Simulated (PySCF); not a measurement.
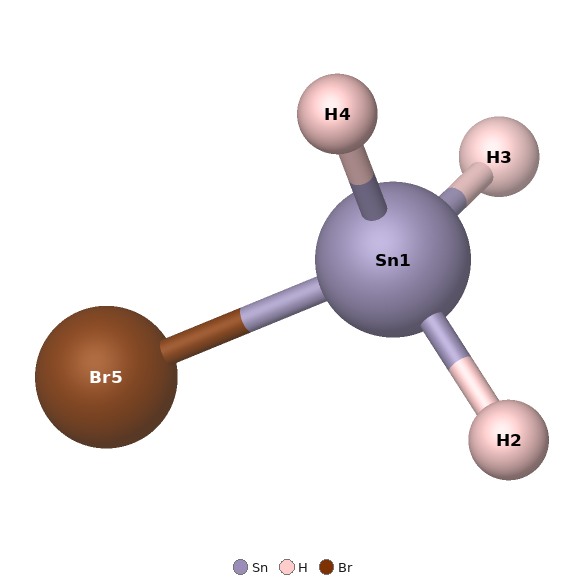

Atoms carry their numbers in the input. The geometry was computed by an optimisation with PBE0-D4/def2-TZVP. No frequency run is at hand to confirm it as a minimum.

Estimate the angles H2–Sn1–H3, H2–Sn1–Br5.

```
     angle  degrees
 H2–Sn1–H3    112.4
H2–Sn1–Br5    106.4
```

The PBE0-D4/def2-TZVP relaxation behind this (5 atoms in its input) took 54 s on 4 threads of Intel Xeon at 2.5 GHz. The host was shared with other jobs, which can slow a run.
